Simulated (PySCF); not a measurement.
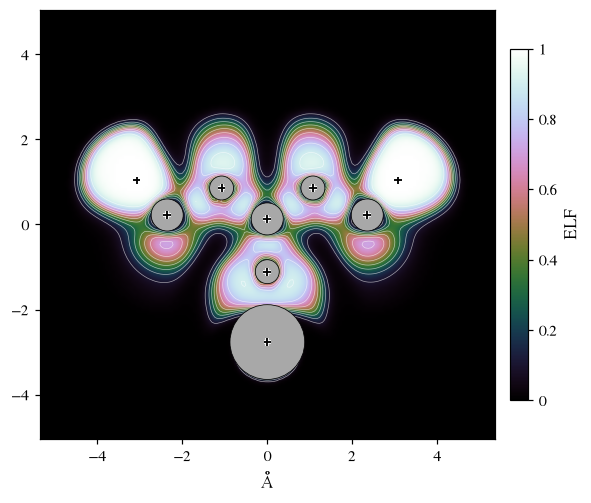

The electron localisation function on a plane through atoms (crosses mark nuclei in the plane; grey discs cover the cores).

Level of theory: PBE0-D3(BJ)/def2-SVPD, SCF density, gas phase in PySCF 2.14.0.

Candidates:
A. C$_{3}$H$_{6}$LiO$_{3}$ (charge +1)
B. H$_{2}$O···C$_{4}$H$_{8}$O (SMILES O.C1CCOC1)

Q: Which system is this?

A: Candidate A: C$_{3}$H$_{6}$LiO$_{3}$ on the plane of atoms C2, O3 and C4, which holds Li, C, O and H. C–O (1.24 Å): the ELF peaks at about 0.85 between the atoms, as expected for a polar covalent bond. Li–O (1.66 Å): the ELF peaks at about 0.85 in the valence shell of O, 0.6 Å from its nucleus, and falls to about 0.20 next to Li (a largely ionic contact).

Of two timed runs behind this (inputs of 13 to 16 atoms), the shorter needed 33 s of wall time and the longer 83 s, on one thread of Intel Xeon 6975P-C or Intel Xeon Platinum 8259CL. The hosts were shared, so the times are rough.
